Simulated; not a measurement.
SiH$_{4}$···CH$_{4}$O

| atom | x (Å) | y (Å) | z (Å) |
| --- | --- | --- | --- |
| Si | -0.0401 | -0.3900 | -0.3493 |
| O | 0.3284 | 0.0170 | 2.2657 |
| C | -0.9125 | -0.2998 | 2.8563 |
| H | -1.3638 | -1.2114 | 2.4147 |
| H | -0.8336 | -0.4262 | 3.9521 |
| H | -1.5889 | 0.5448 | 2.6521 |
| H | 1.3298 | 0.1941 | -0.2300 |
| H | -1.1162 | 0.5468 | 0.0961 |
| H | -0.2742 | -0.6689 | -1.8097 |
| H | -0.1493 | -1.7138 | 0.3472 |
| H | 0.9453 | -0.7248 | 2.4211 |

Computed with RKS LDA/def2-mTZVP.

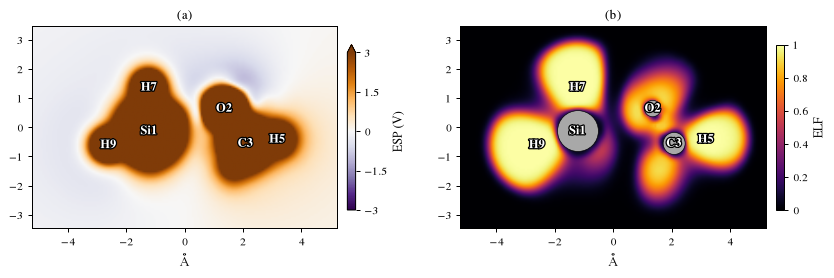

Figure 1. (a) electrostatic potential; (b) ELF on the plane of atoms H7, Si1 and H9. Grey discs cover the atomic cores in the ELF map.

Q: What do the fields say about this system?

A: The plane passes through Si, O, C and H nuclei. Si1···O2 (2.67 Å): the ELF is about 0.15 at the midpoint. C–O (1.41 Å): the ELF peaks at about 0.90 between the atoms (a shared but strongly polarised pair). C–H (1.11 Å): the ELF climbs to about 1 towards the hydrogen, as it does in any bond to H (an ordinary covalent bond to hydrogen). Si–H (1.49 Å): the ELF climbs to about 1 towards the hydrogen. The ELF also peaks beside O2, away from the bonds: lone-pair regions. Outside the dense part of the complex the potential is most negative (−1.0 V) near O2.

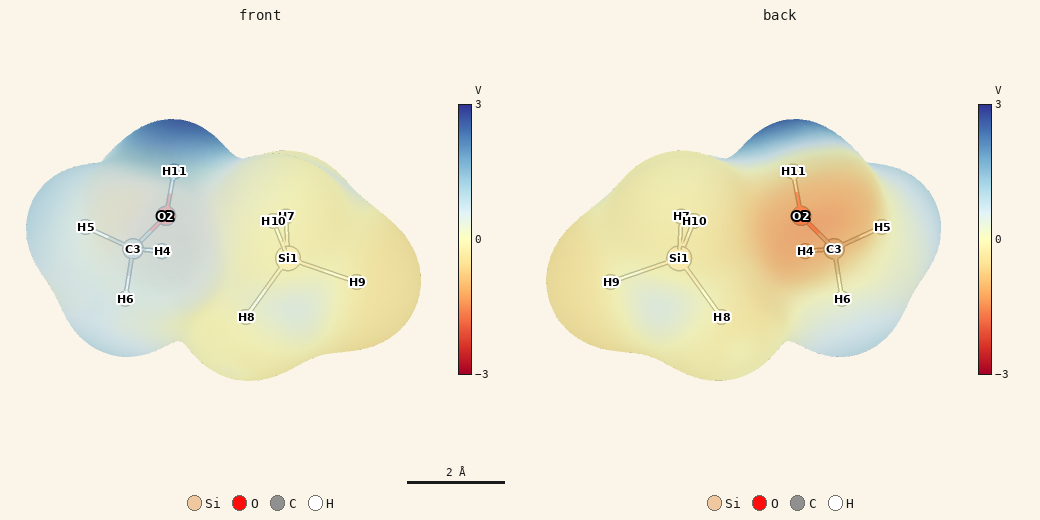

Figure 2. The electrostatic potential painted on the density surface at 0.002 e/bohr³, seen from the front and from behind; the colour scale runs from red (negative) to blue (positive).

Q: Which sites attract a positive test charge, and which a negative one?

A: A positive charge is drawn to the negative regions and a negative charge to the positive ones. The most negative region (about −1.3 V, or −30 kcal/mol for a unit charge) lies over O2, the most positive (about +2.5 V, or +58 kcal/mol for a unit charge) over H11. O2 is a likely acceptor of a hydrogen bond.

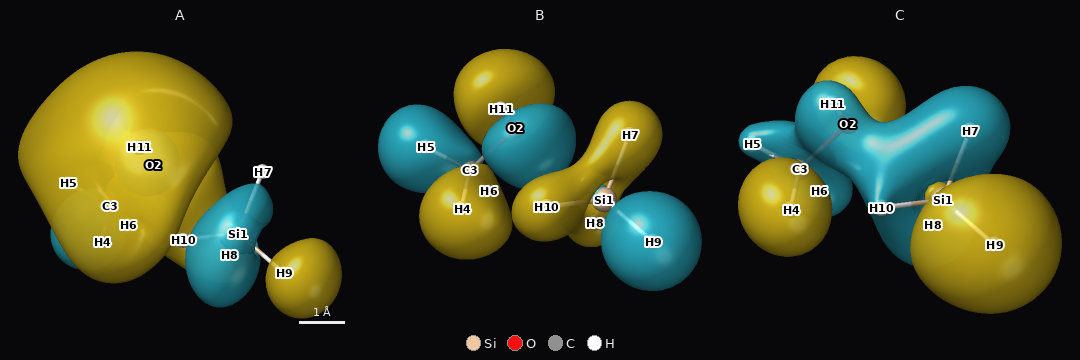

Figure 3. Three frontier orbitals at ±0.06 Å⁻³ᐟ² (yellow and cyan are the two phases), in no order.

Q: Order the three orbitals by energy and name them.

A: C is the HOMO−1 (−7.82 eV). It lies mainly on Si1 (about 30 %), H9 (about 25 %), O2 (about 20 %) and C3 (about 5 %). B is the HOMO (−6.64 eV). It lies mainly on O2 (about 55 %), C3 (about 10 %), Si1 (about 5 %) and H9 (about 5 %). A is the LUMO (−0.36 eV). Its weight (Hirshfeld) is mainly on H11 (about 35 %), O2 (about 15 %), C3 (about 10 %) and Si1 (about 10 %).

Q: What is the HOMO–LUMO gap?

A: 6.28 eV between the orbital energies.

Time and hardware: the LDA/def2-mTZVP relaxation behind this (11 atoms in its input) needed 15 s of wall time on 2 threads of Arm Neoverse V2, with a peak memory of 0.12 GiB. Launch command: `dft run input.yaml --threads 2 --pin off --max-ram 3072MiB --backend cpu --events-out ev --progress --plain --runs-dir out`. The host was shared, so the time is rough. The program was a development build.
